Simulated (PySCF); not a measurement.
## EPR calculation, with input and output: C4H5BF2O2 (charge +1)

The run: EPR calculation of C4H5BF2O2, charge +1, multiplicity 2. Method and program: UKS B3LYP, pcH-1 on B C F H O, non-relativistic, mean-field spin-orbit, GIAO (PySCF 2.14.0).

It belongs to a series of runs on one base structure; here: electron removed.

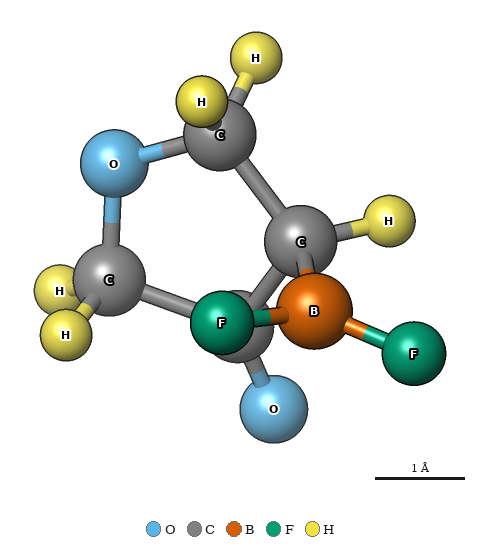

Figure 1. The structure as given in the input (ball-and-stick view, seen at a tilt).

### Input file
```
{"job": {"kind": "epr", "basis": "pcH-1"}, "charge": 1, "multiplicity": 2}
O     -0.159798    -0.613609    -2.282930
C      0.137112    -0.364420    -1.171047
C      1.487441     0.216441    -0.679156
O      1.607393    -0.123415     0.639622
C      0.387497    -0.481814     1.203132
C     -0.674132    -0.500944     0.111097
B     -1.713556     0.767439     0.121870
F     -2.962528     0.609286    -0.140900
F     -1.252781     1.949175     0.403475
H      2.384313    -0.091305    -1.232414
H      1.350751     1.306414    -0.833356
H      0.533626    -1.462669     1.688893
H      0.147258     0.205066     2.036357
H     -1.273275    -1.416117     0.113192
```

The first line tells a small driver script what to run in PySCF; the rest is the geometry in Å.

Run on 1 CPU thread, shared host.

Command:
```bash
OMP_NUM_THREADS=1 python <driver script> task.json out
```

### Log
```
UKS, coarse grid
  cycle   1  E = -529.98609398  |g| = 7.81e-01
  cycle   2  E = -529.00732205  |g| = 1.77e+00
  cycle   3  E = -530.11603767  |g| = 4.73e-01
  cycle   4  E = -530.19777028  |g| = 1.60e-01
  cycle   5  E = -530.20581359  |g| = 8.18e-02
  cycle   6  E = -530.20831432  |g| = 1.56e-02
  cycle   7  E = -530.20840233  |g| = 7.84e-03
  cycle   8  E = -530.20842978  |g| = 2.60e-03
  cycle   9  E = -530.20843441  |g| = 1.20e-03
  cycle  10  E = -530.20843557  |g| = 8.65e-04
UKS, final grid
  cycle   1  E = -530.20846712  |g| = 2.33e-03
  cycle   2  E = -530.20843601  |g| = 9.02e-03
  cycle   3  E = -530.20846951  |g| = 4.76e-04
  cycle   4  E = -530.20846958  |g| = 2.61e-04
  cycle   5  E = -530.20846960  |g| = 2.02e-04
  cycle   6  E = -530.20846963  |g| = 5.35e-05
  cycle   7  E = -530.20846963  |g| = 1.40e-05
E = -530.20846963 Eh   <S^2> = 0.7551 (exact 0.7500)
g shifts (ppm)      1          2          3
  rmc          -283       -283       -283
  gc             45          6         16
  oz_so        1050       4269       7180
  total         812       3993       6913
hyperfine (MHz)  atom isotope    a_iso     a_fc   dipolar eigenvalues
    0   17O     -21.75     -21.75   -109.63     50.46     59.17
    1   13C     -39.52     -39.52    -12.99      0.11     12.88
    2   13C       6.17       6.17    -15.68    -12.74     28.42
    3   17O     -37.79     -37.79   -111.35     55.07     56.28
    4   13C     -20.70     -20.70     -6.34     -3.66     10.00
    5   13C       7.44       7.44    -12.69    -10.95     23.64
    6   11B       8.42       8.42     -1.39     -1.22      2.60
    7   19F       4.65       4.65     -9.05     -6.85     15.90
    8   19F      -2.84      -2.84     -4.71     -2.37      7.09
    9    1H       2.03       2.03     -7.93     -3.64     11.57
   10    1H     159.37     159.37     -6.58     -5.18     11.77
   11    1H      81.21      81.21     -5.51     -2.06      7.57
   12    1H     179.84     179.84     -6.16     -5.00     11.17
   13    1H      -8.03      -8.03     -6.40     -1.87      8.27
```

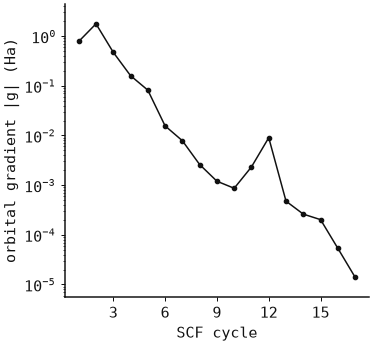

Figure 2. Convergence of the self-consistent field: orbital gradient |g| against the SCF cycle. All cycles printed in the log are drawn one after another.

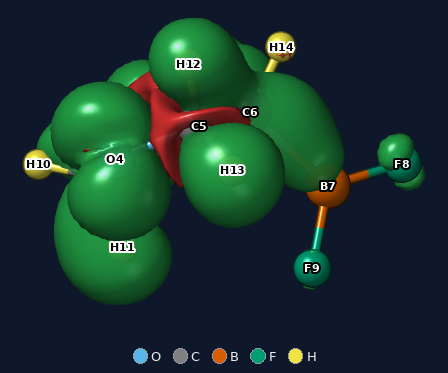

Figure 3. Isosurfaces of the spin density (α minus β) at +0.006 (green) and −0.006 e/Å³ (red), seen from the side. The unpaired spin (1 electron) lies mostly on O1 (about 0.3), O4 (about 0.3), C3 (about 0.1) and C6 (about 0.1), in electrons by Hirshfeld's partition.

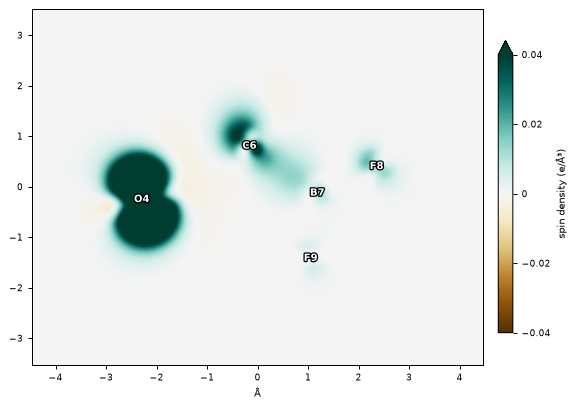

Figure 4. Spin density (α minus β) on the plane of atoms C6, B7 and F9. The unpaired spin (1 electron) lies mostly on O1 (about 0.3), O4 (about 0.3), C3 (about 0.1) and C6 (about 0.1), in electrons by Hirshfeld's partition.

### Summary

| quantity | value |
| --- | --- |
| outcome | converged |
| total energy | −530.208470 hartree |
| ⟨S²⟩ | 0.755 |
| isotropic g | 2.0062 |
| wall time | 94 s |
| peak memory | 1 GiB |

Hardware: one thread of Arm Neoverse V2. The machine was shared with other jobs.
